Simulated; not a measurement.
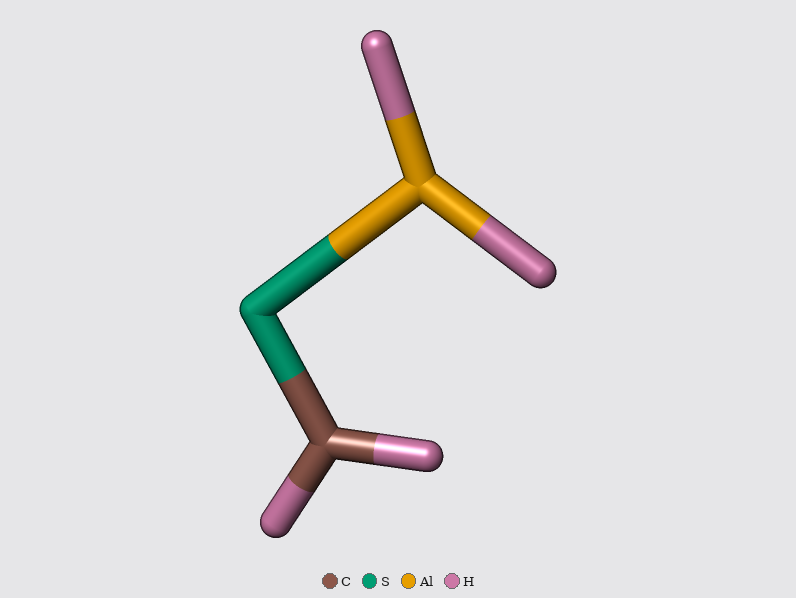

The species has charge +1 and is a spin singlet. The geometry was computed by an optimisation with PBE0-D4/def2-TZVP. No frequency run is at hand to confirm it as a minimum. Properties computed with RKS PBE0-D4/def2-TZVPP.

Give the dispersion correction at this level.

−9.0 kJ/mol.

Give the LUMO energy (Kohn–Sham orbital) at this level.

−8.94 eV.

What is the HOMO energy (Kohn–Sham orbital)?

−14.06 eV.

The PBE0-D4/def2-TZVPP run behind this (7 atoms in its input) took 2.2 s on 2 threads of Arm Neoverse V2. The host was shared, and the program was a development build.
